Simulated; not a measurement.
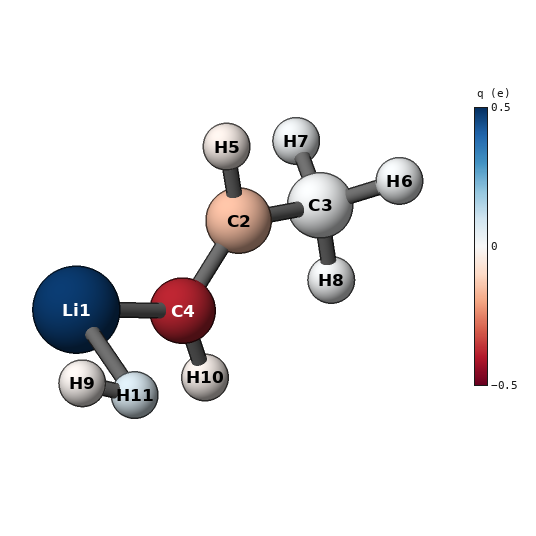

Atoms are coloured by their Mulliken charges. Computed geometry: PBE-D4/def2-SVP optimisation. No frequency run is at hand to confirm it as a minimum. Method: RKS PBE-D4/def2-SVP.

Question: Which atom carries the highest charge (most positive or least negative)?

Answer: Li1 (0.48 e).

Question: And the lowest?

Answer: C4 (−0.38 e).

List the Mulliken charges.

```tsv
atom	value (e)
Li1	0.48
C2	−0.15
C3	0.01
C4	−0.38
H5	−0.03
H6	0.02
H7	0.02
H8	0.01
H9	−0.02
H10	−0.03
H11	0.08
```

Mulliken values depend strongly on the basis set and can even reverse the polarity of a bond.

The run behind this (11 atoms in its input) took 91 s (wall time) on 2 threads of Arm Neoverse V1. The host was shared, and the program was a development build.
